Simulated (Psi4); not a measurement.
**GeH3F (fluorogermane): HSE06/aug-cc-pVDZ**

What is the vertical singlet–triplet gap of GeH3F (fluorogermane) at HSE06/aug-cc-pVDZ? Input form: a Python script.

The results are computed with Psi4 1.11.

1 further run of the same task is left out (set aside as unsound or not needed).

## 1. Starting point

The species is GeH3F (5 atoms), meant as a singlet with charge 0. SMILES: `[F][GeH3]`. Geometry: relaxed at PBE0-D4/def2-TZVP.

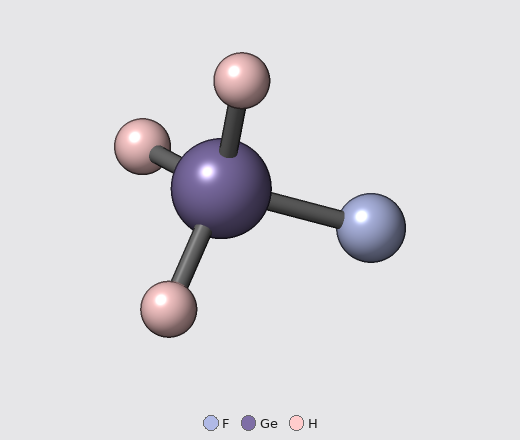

The structure, seen from a chosen angle (fluorine light blue, germanium purple, hydrogen pink).

## 2. A single-point energy at HSE06/aug-cc-pVDZ

The input, fgeh3.py:

```python
import psi4

psi4.set_memory('1600 MB')
psi4.set_num_threads(1)
psi4.core.set_output_file('psi4.out', False)

mol = psi4.geometry("""
0 1
F     -1.97759839     0.89629710     2.19623970
Ge     0.12887932    -0.07861261    -0.13757206
H      2.51522547    -0.96753978     1.24457363
H     -1.18637006    -2.22609737    -1.57074035
H      0.61434996     2.23667984    -1.81054660
units au
symmetry c1
""")

psi4.set_options({
    'basis': 'aug-cc-pVDZ',
    'puream': True,
    'e_convergence': 1e-09,
    'd_convergence': 1e-08,
    'scf_type': 'pk',
    'dft_radial_points': 99,
    'dft_spherical_points': 590,
})

e, wfn = psi4.energy('hse06', return_wfn=True)
psi4.oeprop(wfn, 'QUADRUPOLE', 'MAYER_INDICES', 'DIPOLE')
print('E =', round(e, 9))
```

The run is started by

```bash
python fgeh3.py
```

psi4.out:

```text
[...]
  Running in c1 symmetry.
[...]
  Nuclear repulsion =  126.699030089755894
[...]
  Multiplicity = 1
[...]
  Nalpha       = 22
  Nbeta        = 22
[...]
    Number of basis functions: 86
[...]
   @RKS iter   1: -2177.57777943328392   -2.86733e+00   1.44527e-02 ADIIS/DIIS
[...]
   @RKS iter  10: -2178.29175707270088   -5.00222e-12   4.21136e-09 DIIS
[...]
    Orbital Energies [Eh]
    ---------------------
    Doubly Occupied:
       1A   -399.166709     2A    -49.975155     3A    -44.450130
       4A    -44.449230     5A    -44.449230     6A    -24.745870
       7A     -6.327546     8A     -4.481321     9A     -4.477254
      10A     -4.477253    11A     -1.283758    12A     -1.268911
      13A     -1.268911    14A     -1.265370    15A     -1.265369
      16A     -1.151962    17A     -0.579315    18A     -0.428093
      19A     -0.417864    20A     -0.417858    21A     -0.341735
      22A     -0.341710
[...]
  @RKS Final Energy: -2178.29175707270088
   => Energetics <=
    Nuclear Repulsion Energy =            126.6990300897558939
    One-Electron Energy =               -3287.3662794539409333
    Two-Electron Energy =                1051.1735725160719994
    DFT Exchange-Correlation Energy =     -68.7980802245874798
    Empirical Dispersion Energy =           0.0000000000000000
    VV10 Nonlocal Energy =                  0.0000000000000000
    Total Energy =                      -2178.2917570727004204
[...]
 Multipole Moments:
 ------------------------------------------------------------------------------------
     Multipole            Electronic (a.u.)      Nuclear  (a.u.)        Total (a.u.)
 ------------------------------------------------------------------------------------
 L = 1.  Multiply by 2.5417464519 to convert [e a0] to [Debye]
 Dipole X            :          0.3248625            0.2320869            0.5569494
 Dipole Y            :         -0.1497982           -0.1077987           -0.2575969
 Dipole Z            :         -0.3603384           -0.2568343           -0.6171727
 Magnitude           :                                                    0.8703165
 L = 2.  Multiply by 1.3450342976 to convert [e a0^2] to [Debye ang]
 Quadrupole XX       :        -59.2921386           40.7143909          -18.5777477
 Quadrupole XY       :         13.8675725          -13.4710629            0.3965096
[...]
```

Standard output:

```text
E = -2178.291757073
```

Wall time 23 s (1 thread of Intel Xeon 6975P-C (Granite Rapids), shared host); peak memory 1.2 GiB.

## 3. The triplet, same level

The input, fgeh3.py:

```python
import psi4

psi4.set_memory(1600000000)
psi4.set_num_threads(1)
psi4.set_output_file('output.dat', False)

molecule = psi4.geometry("""
0 3
F     -1.97759839     0.89629710     2.19623970
Ge     0.12887932    -0.07861261    -0.13757206
H      2.51522547    -0.96753978     1.24457363
H     -1.18637006    -2.22609737    -1.57074035
H      0.61434996     2.23667984    -1.81054660
units bohr
symmetry c1
""")

psi4.set_options({
    'basis': 'aug-cc-pVDZ',
    'reference': 'uks',
    'puream': True,
    'e_convergence': 1e-09,
    'd_convergence': 1e-08,
    'scf_type': 'pk',
    'dft_radial_points': 99,
    'dft_spherical_points': 590,
    'maxiter': 100,
})

result = psi4.energy("hse06")
print(f'hse06 energy: {result:.10f} Eh')
```

The run is started by

```bash
python fgeh3.py
```

output.dat:

```text
[...]
  Running in c1 symmetry.
[...]
  Nuclear repulsion =  126.699030089755894
[...]
  Multiplicity = 3
[...]
  Nalpha       = 23
  Nbeta        = 21
[...]
    Number of basis functions: 86
[...]
   @UKS iter   1: -2177.19946964130804   -2.48902e+00   1.49988e-02 ADIIS/DIIS
[...]
   @UKS iter  23: -2178.02704815280231    9.09495e-13   6.98590e-09 DIIS
[...]
   @S^2 Observed:                2.011101155E+00
[...]
    Orbital Energies [Eh]
    ---------------------
    Alpha Occupied:
       1A   -399.191137     2A    -49.999930     3A    -44.475478
       4A    -44.474388     5A    -44.473323     6A    -24.813219
       7A     -6.353531     8A     -4.508659     9A     -4.504303
      10A     -4.501172    11A     -1.313312    12A     -1.298368
      13A     -1.294700    14A     -1.293449    15A     -1.289935
      16A     -1.214443    17A     -0.634192    18A     -0.498590
      19A     -0.491491    20A     -0.464593    21A     -0.431284
      22A     -0.374423    23A     -0.098894
    Alpha Virtual:
      24A     -0.042499    25A     -0.008934    26A     -0.005960
[...]
  @UKS Final Energy: -2178.02704815280231
   => Energetics <=
    Nuclear Repulsion Energy =            126.6990300897558939
    One-Electron Energy =               -3285.7818599156644268
    Two-Electron Energy =                1049.7619520051689506
    DFT Exchange-Correlation Energy =     -68.7061703320629249
    Empirical Dispersion Energy =           0.0000000000000000
    VV10 Nonlocal Energy =                  0.0000000000000000
    Total Energy =                      -2178.0270481528023083
[...]
 Multipole Moments:
 ------------------------------------------------------------------------------------
     Multipole            Electronic (a.u.)      Nuclear  (a.u.)        Total (a.u.)
 ------------------------------------------------------------------------------------
 L = 1.  Multiply by 2.5417464519 to convert [e a0] to [Debye]
 Dipole X            :         -0.0261982            0.2320869            0.2058887
 Dipole Y            :         -0.2483487           -0.1077987           -0.3561473
 Dipole Z            :          0.1446880           -0.2568343           -0.1121463
 Magnitude           :                                                    0.4263893
[...]
```

The script printed:

```text
hse06 energy: -2178.0270481528 Eh
```

Run time: 47 s. Hardware: 1 thread of Intel Xeon 6975P-C (Granite Rapids), shared host; peak memory 1.2 GiB.

## 4. What came out

At HSE06/aug-cc-pVDZ:

| quantity | value |
| --- | --- |
| singlet: total energy | -2178.29176 Eh |
| singlet: dipole moment | 2.21 D |
| singlet: HOMO energy | -9.30 eV |
| singlet: LUMO energy | -0.92 eV |
| singlet: HOMO–LUMO gap | 8.37 eV |
| triplet: total energy | -2178.02705 Eh |
| triplet: dipole moment | 1.08 D |
| triplet: HOMO energy (highest over α and β) | -2.69 eV |
| triplet: ⟨S²⟩ | 2.011 |
| vertical energy of the triplet above the singlet | 7.203 eV |

At this shape the triplet lies 7.20 eV (695 kJ/mol) above the singlet.
